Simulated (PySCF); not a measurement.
NMR shielding calculation, with input and output: C₂H₈N₂Si₂

- system: C₂H₈N₂Si₂
- method: GIAO PW91/6-31++G** NMR shielding, non-relativistic, gas phase (PySCF 2.14.0)

The run did not end well. The geometry comes from this level: GFN2-xTB.

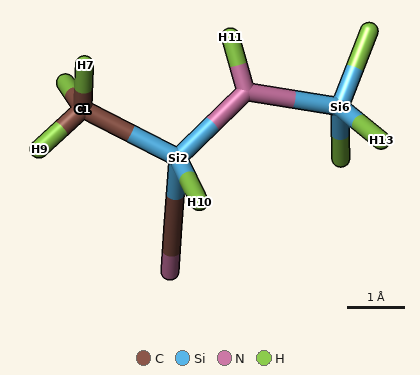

*The input geometry (stick view, seen at a tilt; atoms are numbered from 1 in the order of the input).*

Bond lengths as drawn: C–H 1.09 Å, C–N 1.15 Å, C–Si 1.87 to 1.89 Å, H–N 1.01 Å, H–Si 1.46 to 1.47 Å and N–Si 1.73 to 1.74 Å.

## Input
```
{"job": {"kind": "nmr", "xc": "PW91", "basis": "6-31++G**", "pop": true, "scf": {"max_cycle": 1}}, "charge": 0, "multiplicity": 1}
C      2.199105    -0.665911    -0.219389
Si     0.700938     0.429645     0.152482
C      0.361930     1.507305    -1.342381
N      0.150379     2.173207    -2.250155
N     -0.689261    -0.568007     0.378600
Si    -2.352066    -0.086280     0.553259
H      2.388071    -1.358773     0.595558
H      2.054795    -1.248448    -1.125170
H      3.092731    -0.065058    -0.354653
H      0.916686     1.354968     1.272751
H     -0.503837    -1.548004     0.512648
H     -2.723296     0.706508    -0.614789
H     -2.499607     0.709407     1.775211
H     -3.097246    -1.341032     0.643862
```

The first line tells a small driver script what to run in PySCF; the rest is the geometry in Å.

Launched with:
```bash
OMP_NUM_THREADS=1 python <driver script> task.json out
```

## Log
```
final grid: 111232 points
cycle   1  E = -769.2869143565  dE =  3.706e-01  |g| = 7.169e-01  |ddm| = 4.536e+00
SCF not converged, last energy = -769.2869143565
```

## Outcome

| quantity | value |
| --- | --- |
| outcome | not converged |
| total energy | −769.286914 hartree |
| HOMO | −8.48 eV |
| LUMO | −2.77 eV |
| dipole moment | 5.98 D |
| hardware | 1 CPU thread, shared host |
| wall time | 3.7 s |
| peak memory | 0.49 GiB |

## What went wrong

Some settings of this run were drawn to be unusual or wrong. The run did not converge. At least one of its steps failed, so the values that rest on that step are not results.

Hardware: one thread of Arm Neoverse V2. The machine was shared with other jobs.
